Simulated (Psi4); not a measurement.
**Single-point calculation of CH3ClF2Si**

CH3ClF2Si, computed with BP86/def2-SVP, RKS (Psi4 1.11).

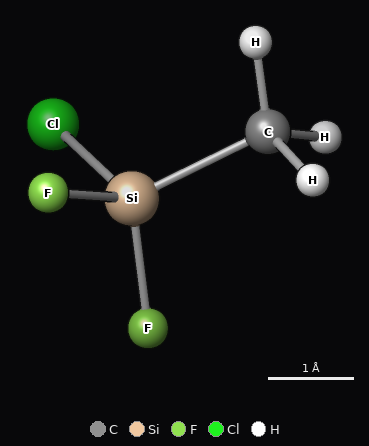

**Figure 1.** The structure as given in the input (ball-and-stick view, seen at a tilt).

## Input file (input.dat)
```
memory 1600 mb

molecule mol {
  0 1
  C     -0.792213    -0.136071     0.506561
  Si     0.706887     0.314329    -0.444839
  F      2.003287    -0.309371     0.213461
  F      0.632487    -0.252671    -1.919839
  Cl     0.979387     2.321429    -0.566539
  H     -0.917100    -1.385400     0.549800
  H     -0.723913     0.243329     1.527761
  H     -1.682513     0.287729     0.038461
  symmetry c1
}

set basis def2-SVP
set reference rks

energy("bp86")
```

Hardware: 1 thread of Intel Xeon @ 2.50GHz (Skylake/Cascade Lake), 160 GiB of memory available, shared host.

Launched with:
```bash
psi4 input.dat output.dat -n 1
```

## The program's output
```
Psi4 1.11 release

   => Loading Basis Set <=

    Name: DEF2-SVP
    Role: ORBITAL
    Keyword: BASIS

         ---------------------------------------------------------
                                   SCF
                              RKS Reference
                        1 Threads,   1525 MiB Core
         ---------------------------------------------------------

  ==> Geometry <==

    Molecular point group: c1
    Full point group: C1

    Geometry (in Angstrom), charge = 0, multiplicity = 1:

       Center              X                  Y                   Z               Mass
    ------------   -----------------  -----------------  -----------------  -----------------
         C           -1.579029188169    -0.798332767506     0.993458561174    12.000000000000
         SI          -0.079929188169    -0.347932767506     0.042058561174    27.976926534650
         F            1.216470811831    -0.971632767506     0.700358561174    18.998403162730
         F           -0.154329188169    -0.914932767506    -1.432941438826    18.998403162730
         CL           0.192570811831     1.659167232494    -0.079641438826    34.968852682000
         H           -1.703916188169    -2.047661767506     1.036697561174     1.007825032230
         H           -1.510729188169    -0.418932767506     2.014658561174     1.007825032230
         H           -2.469329188169    -0.374532767506     0.525358561174     1.007825032230

  Running in c1 symmetry.

  Rotational constants: A =      0.12515  B =      0.07993  C =      0.07655 [cm^-1]
  Rotational constants: A =   3751.87992  B =   2396.26343  C =   2294.90634 [MHz]
  Nuclear repulsion =  314.136193251605789

  Charge       = 0
  Multiplicity = 1
  Electrons    = 58
  Nalpha       = 29
  Nbeta        = 29

  ==> Algorithm <==

  SCF Algorithm Type is DF.
  DIIS enabled.
  MOM disabled.
  Fractional occupation disabled.
  Guess Type is SAD.
  Energy threshold   = 1.00e-06
  Density threshold  = 1.00e-06
  Integral threshold = 1.00e-12

  ==> Primary Basis <==

  Basis Set: DEF2-SVP
    Blend: DEF2-SVP
    Number of shells: 43
    Number of basis functions: 93
    Number of Cartesian functions: 98
    Spherical Harmonics?: true
    Max angular momentum: 2

  ==> DFT Potential <==

   => LibXC <=

    Version 7.1.2

   => Composite Functional: BP86 <=

    BP86 GGA Exchange-Correlation Functional

    Deriv               =              1
    GGA                 =           TRUE
    Meta                =          FALSE

    Exchange Hybrid     =          FALSE
    MP2 Hybrid          =          FALSE

   => Exchange Functionals <=

    1.0000     XC_GGA_X_B88

   => Correlation Functionals <=

    1.0000     XC_GGA_C_P86

   => LibXC Density Thresholds  <==

    XC_GGA_C_P86:  1.00E-15
    XC_GGA_X_B88:  1.00E-15

   => Molecular Quadrature <=

    Radial Scheme          =       TREUTLER
    Pruning Scheme         =           NONE
    Nuclear Scheme         =       TREUTLER

    Blocking Scheme        =         OCTREE
    BS radius alpha        =              1
    Pruning alpha          =              1
    Radial Points          =             75
    Spherical Points       =            302
    Total Points           =         171748
    Total Blocks           =           1352
    Max Points             =            256
    Max Functions          =             90
    Weights Tolerance      =       1.00E-15

   => Loading Basis Set <=

    Name: (DEF2-SVP AUX)
    Role: JKFIT
    Keyword: DF_BASIS_SCF

  ==> Integral Setup <==

  DFHelper Memory: AOs need 0.038 GiB; user supplied 0.786 GiB.
  SCF_SUBTYPE=INCORE selected. In-core MEM_DF algorithm will be used.
  Using in-core AOs.

  ==> MemDFJK: Density-Fitted J/K Matrices <==

    J tasked:                   Yes
    K tasked:                    No
    wK tasked:                   No
    Memory [MiB]:               804
    Algorithm:                 Core
    Schwarz Cutoff:           1E-12
    Mask sparsity (%):       1.8268
    Fitting Condition:        1E-10

   => Auxiliary Basis Set <=

  Basis Set: (DEF2-SVP AUX)
    Blend: DEF2-UNIVERSAL-JKFIT
    Number of shells: 169
    Number of basis functions: 539
    Number of Cartesian functions: 645
    Spherical Harmonics?: true
    Max angular momentum: 4

  Cached 100.0% of DFT collocation blocks in 0.332 [GiB].

  Minimum eigenvalue in the overlap matrix is 1.1077104769E-02.
  Reciprocal condition number of the overlap matrix is 2.1787595983E-03.
    Using symmetric orthogonalization.

  ==> Pre-Iterations <==

  SCF Guess: Superposition of Atomic Densities via on-the-fly atomic UHF (no occupation information).

   -------------------------
    Irrep   Nso     Nmo
   -------------------------
     A         93      93
   -------------------------
    Total      93      93
   -------------------------

  ==> Iterations <==

                           Total Energy        Delta E     RMS |[F,P]|

   @DF-RKS iter SAD:  -988.75291913988622   -9.88753e+02   0.00000e+00
   @DF-RKS iter   1:  -988.76218069370896   -9.26155e-03   9.27168e-03 ADIIS/DIIS
   @DF-RKS iter   2:  -988.36300060438248    3.99180e-01   1.27673e-02 ADIIS/DIIS
   @DF-RKS iter   3:  -989.10211199385094   -7.39111e-01   1.23008e-03 ADIIS/DIIS
   @DF-RKS iter   4:  -989.10560435750335   -3.49236e-03   7.50785e-04 ADIIS/DIIS
   @DF-RKS iter   5:  -989.10765409665237   -2.04974e-03   2.05934e-04 ADIIS/DIIS
   @DF-RKS iter   6:  -989.10781109307595   -1.56996e-04   3.82786e-05 DIIS
   @DF-RKS iter   7:  -989.10781654963546   -5.45656e-06   1.57606e-05 DIIS
   @DF-RKS iter   8:  -989.10781781502965   -1.26539e-06   2.07139e-06 DIIS
   @DF-RKS iter   9:  -989.10781773607778    7.89519e-08   3.49710e-07 DIIS
  Energy and wave function converged.

  ==> Post-Iterations <==

   Electrons on quadrature grid:
      Ntotal   =   58.0001237947 ; deviation = 1.238e-04

    Orbital Energies [Eh]
    ---------------------

    Doubly Occupied:

       1A   -100.705523     2A    -65.552295     3A    -24.292918
       4A    -24.292847     5A     -9.939142     6A     -9.191806
       7A     -7.019425     8A     -7.012550     9A     -7.012490
      10A     -5.155735    11A     -3.572135    12A     -3.571785
      13A     -3.567699    14A     -1.093906    15A     -1.073309
      16A     -0.768817    17A     -0.649865    18A     -0.503631
      19A     -0.444954    20A     -0.427654    21A     -0.416663
      22A     -0.394722    23A     -0.377497    24A     -0.375790
      25A     -0.366178    26A     -0.361715    27A     -0.321586
      28A     -0.300573    29A     -0.296793

    Virtual:

      30A      0.003614    31A      0.034900    32A      0.036223
      33A      0.052392    34A      0.087868    35A      0.095550
      36A      0.135462    37A      0.170333    38A      0.306521
      39A      0.338751    40A      0.380220    41A      0.381269
      42A      0.389018    43A      0.439944    44A      0.490495
      45A      0.514887    46A      0.526238    47A      0.558629
      48A      0.586924    49A      0.597141    50A      0.618674
      51A      0.673380    52A      0.681045    53A      0.741210
      54A      0.743338    55A      0.773144    56A      0.784092
      57A      0.830721    58A      0.891110    59A      0.911505
      60A      0.913117    61A      1.117569    62A      1.129112
      63A      1.134686    64A      1.180042    65A      1.180738
      66A      1.228401    67A      1.260659    68A      1.312990
      69A      1.405248    70A      1.433534    71A      1.556411
      72A      1.613656    73A      1.668739    74A      1.707671
      75A      1.730090    76A      1.811873    77A      1.848648
      78A      2.074903    79A      2.236873    80A      2.308093
      81A      2.458591    82A      2.726422    83A      2.805938
      84A      2.932026    85A      2.945286    86A      2.951467
      87A      2.954373    88A      2.961175    89A      3.050766
      90A      3.076536    91A      3.172112    92A      3.392194
      93A      3.492034

    Final Occupation by Irrep:
              A
    DOCC [    29 ]
    NA   [    29 ]
    NB   [    29 ]

  @DF-RKS Final Energy:  -989.10781773607778

   => Energetics <=

    Nuclear Repulsion Energy =            314.1361932516057891
    One-Electron Energy =               -1993.7217700228982267
    Two-Electron Energy =                 767.2657686323361759
    DFT Exchange-Correlation Energy =     -76.7880095971215297
    Empirical Dispersion Energy =           0.0000000000000000
    VV10 Nonlocal Energy =                  0.0000000000000000
    Total Energy =                       -989.1078177360777772

Computation Completed

Properties will be evaluated at   0.000000,   0.000000,   0.000000 [a0]

Properties computed using the SCF density matrix

 Multipole Moments:

 ------------------------------------------------------------------------------------
     Multipole            Electronic (a.u.)      Nuclear  (a.u.)        Total (a.u.)
 ------------------------------------------------------------------------------------

 L = 1.  Multiply by 2.5417464519 to convert [e a0] to [Debye]
 Dipole X            :          5.8064763           -6.5085568           -0.7020805
 Dipole Y            :          2.2654616           -2.4102125           -0.1447509
 Dipole Z            :         -3.6708396            4.1179694            0.4471298
 Magnitude           :                                                    0.8448638

 ------------------------------------------------------------------------------------

	total time  =          6 seconds =       0.10 minutes

    Psi4 run time: 0:00:05.44
```

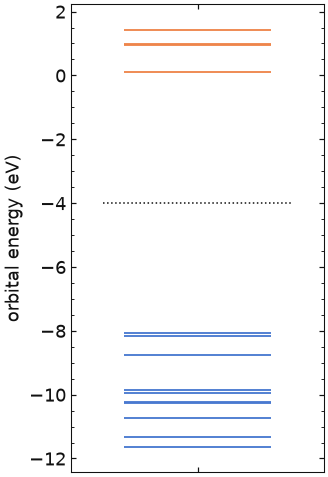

**Figure 2.** Orbital energies near the frontier; the dotted line parts filled from empty levels, and levels within 0.02 eV of each other stand side by side. Highest filled −8.08 eV, lowest empty 0.10 eV, 8.18 eV apart.

## Results in brief

| quantity | value |
| --- | --- |
| outcome | converged |
| total energy | −989.107818 hartree |
| basis functions | 93 |
| HOMO | −8.08 eV |
| LUMO | 0.10 eV |
| dipole moment | 2.15 D |
| wall time | 7.2 s |
| peak memory | 0.59 GiB |
